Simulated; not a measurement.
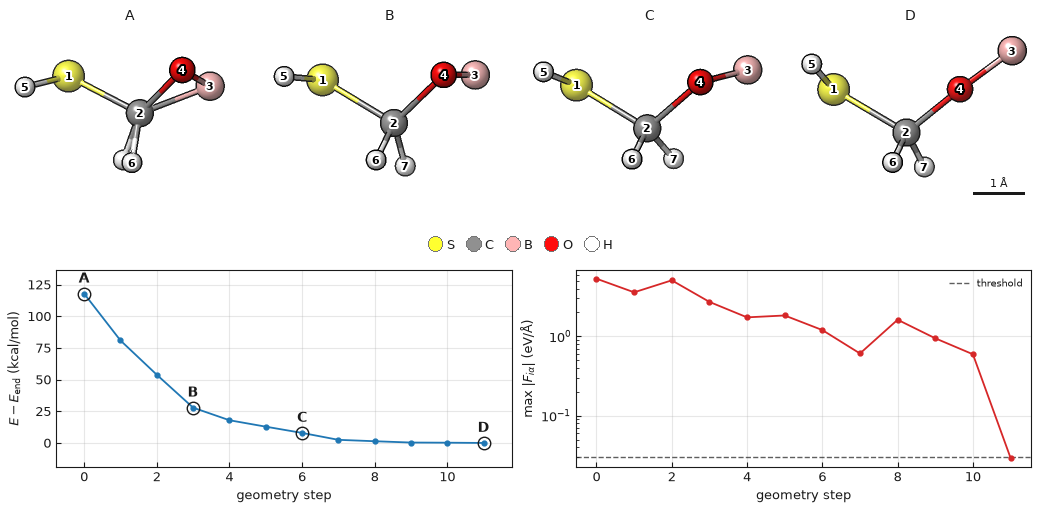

Frames of a relaxation of CH3BOS, marked on the history of the run. The picture is a ball-and-stick view, seen face on.



All numbers below come from RKS PBE-D4/def2-SVP. Settings: force threshold 0.03 eV/Å; at most 250 steps.

Q: Describe the path.

A: The atom that moves furthest after the best rigid fit is B3 (0.95 Å). By element the largest moves are B 0.95 Å, O 0.70 Å, H 0.63 Å, C 0.47 Å, S 0.40 Å. Near-neighbour distances that change, for instance: C2–B3 1.516 → 2.670 Å, H6–H7 0.836 → 1.803 Å, S1–B3 2.862 → 3.750 Å, C2–O4 1.512 → 1.420 Å. Bonds break, among them: C2–B3 (1.52 → 2.67 Å). Bond angles that change, for instance: C2–O4–B3 64.2° → 159.0°, H6–C2–H7 45.9° → 109.0°, O4–C2–H7 153.1° → 108.8°. Over 11 geometry steps the energy falls by 117.9 kcal/mol. Largest force component: 5.3 eV/Å at the start, 0.029 eV/Å at the end. The run took 11 s on 2 threads of Intel Xeon 6975P-C, on a shared host. From step 0 to 3: H7 moves most (0.58 Å), energy −90.0 kcal/mol. From step 3 to 6: B3 moves most (0.27 Å), energy −19.9 kcal/mol. From step 6 to 11: B3 moves most (0.54 Å), energy −7.92 kcal/mol.

```
step  E − E(0), kcal/mol  largest force component, eV/Å
   0                0.00                         5.3253
   1              -36.95                         3.5888
   2              -64.02                         5.0807
   3              -90.00                         2.7177
   4              -99.93                         1.7353
   5             -105.00                         1.8324
   6             -109.93                         1.2004
   7             -115.40                         0.6086
   8             -116.50                         1.6192
   9             -117.54                         0.9454
  10             -117.66                         0.5948
  11             -117.86                         0.0294
```
